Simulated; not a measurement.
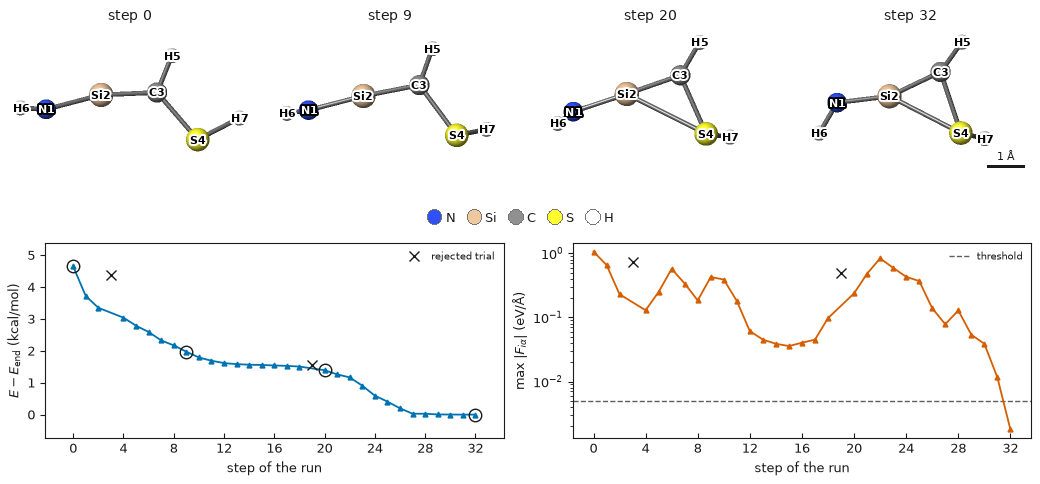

Frames of a relaxation of CH3NSSi, marked on the history of the run. The picture is a ball-and-stick view, seen at a tilt.



Level of theory: RKS PBE0-D4/def2-TZVP.

Input file:
```yaml
crystal:
  periodic: [false, false, false]
  atoms:
    - {symbol: N, position_ang: [-1.627255, 1.112435, 0.779407]}
    - {symbol: Si, position_ang: [-0.551349, 0.507257, -0.291032]}
    - {symbol: C, position_ang: [0.956262, -0.465199, -0.102382]}
    - {symbol: S, position_ang: [1.016710, -2.195182, -0.144898]}
    - {symbol: H, position_ang: [1.868245, 0.074482, -0.416566]}
    - {symbol: H, position_ang: [-2.424657, 1.634598, 0.387477]}
    - {symbol: H, position_ang: [1.951206, -2.415025, -1.127940]}
basis:
  gaussian: {orbitals: def2-TZVP}
hamiltonian: {xc: pbe0, dispersion: d4}
relax: {f_tol: 0.005, max_steps: 200}
```

Command:
```bash
dft run in.yaml --threads 2 --pin off --events-out ev --progress --plain --max-ram 4352MiB
```

Question: Describe the path.

Answer: After 30 accepted moves (32 points after the start) the energy has fallen by 4.64 kcal/mol. Largest force component: 1.1 eV/Å at the start, 0.0018 eV/Å at the end. The line search rejected the trial steps at points 3, 19 of the run, counted from 0. H7 moves most after the best rigid fit: 1.32 Å. By element the largest moves are H 1.32 Å, N 0.62 Å, C 0.60 Å, Si 0.55 Å, S 0.51 Å. Some distances before and after: Si2–S4 3.128 → 2.304 Å, Si2–C3 1.804 → 1.679 Å, N1–Si2 1.634 → 1.573 Å, C3–S4 1.732 → 1.788 Å. Among the angles between lasting bonds that change: Si2–C3–S4 124.4° → 83.2°, Si2–C3–H5 113.4° → 152.8°, N1–Si2–C3 133.0° → 162.7°. Among other motions, torsion angles change about C3–S4 by about 45°. From step 0 to 9: H7 moves most (0.66 Å), energy −2.67 kcal/mol. From step 9 to 20: H7 moves most (0.53 Å), energy −0.58 kcal/mol. From step 20 to 32: N1 moves most (0.44 Å), energy −1.39 kcal/mol.

| step | E − E(0), kcal/mol | largest force component, eV/Å | note |
| --- | --- | --- | --- |
| 0 | 0.00 | 1.0634 |  |
| 1 | -0.93 | 0.6591 |  |
| 2 | -1.30 | 0.2300 |  |
| 3 | -0.27 | 0.7213 | rejected |
| 4 | -1.61 | 0.1294 |  |
| 5 | -1.86 | 0.2501 |  |
| 6 | -2.05 | 0.5733 |  |
| 7 | -2.32 | 0.3376 |  |
| 8 | -2.47 | 0.1844 |  |
| 9 | -2.67 | 0.4272 |  |
| 10 | -2.85 | 0.3902 |  |
| 11 | -2.96 | 0.1807 |  |
| 12 | -3.03 | 0.0612 |  |
| 13 | -3.06 | 0.0451 |  |
| 15 | -3.09 | 0.0358 |  |
| 16 | -3.10 | 0.0403 |  |
| 17 | -3.12 | 0.0450 |  |
| 18 | -3.14 | 0.0975 |  |
| 19 | -3.08 | 0.4941 | rejected |
| 20 | -3.25 | 0.2375 |  |
| 22 | -3.48 | 0.8355 |  |
| 23 | -3.74 | 0.5943 |  |
| 24 | -4.05 | 0.4304 |  |
| 25 | -4.24 | 0.3700 |  |
| 26 | -4.45 | 0.1389 |  |
| 27 | -4.62 | 0.0784 |  |
| 29 | -4.64 | 0.0537 |  |
| 30 | -4.64 | 0.0388 |  |
| 31 | -4.64 | 0.0116 |  |
| 32 | -4.64 | 0.0018 |  |

Timing: the PBE0-D4/def2-TZVP run behind this (7 atoms in its input) took 2 min of wall time on 2 threads of Arm Neoverse V1. The host was shared, so the time is rough. The program was a development build.
